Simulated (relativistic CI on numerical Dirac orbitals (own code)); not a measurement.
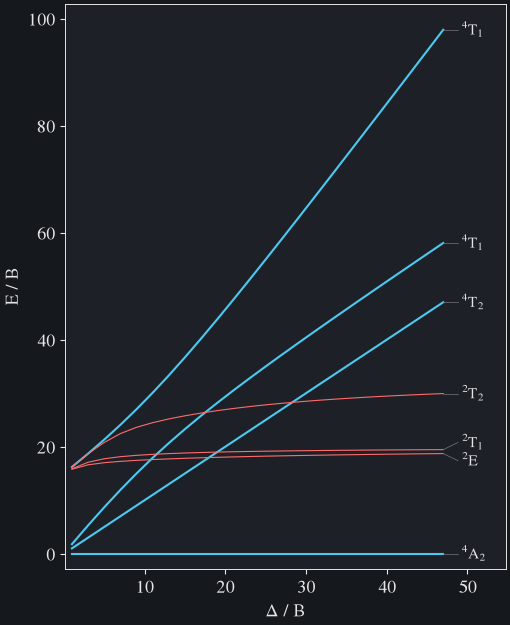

Term energies above the ground term against the cubic field splitting, with B = 680 cm⁻¹, C = 2,470 cm⁻¹. Parametric ligand-field model of a d shell (Racah B and C, crystal field, no spin-orbit coupling), computed by exact diagonalisation. Parity subscripts are left off.

> Which d count and geometry does this diagram belong to?

d³ in an octahedral field (d⁷ in a tetrahedral field gives the same diagram). The ground term is ⁴A₂ over the whole range. At Δ/B = 19.0 the lowest spin-allowed transitions from ⁴A₂ go to ⁴T₂ at 12,900 cm⁻¹ (774 nm), ⁴T₁ at 19,200 cm⁻¹ (522 nm) and ⁴T₁ at 29,800 cm⁻¹ (336 nm).
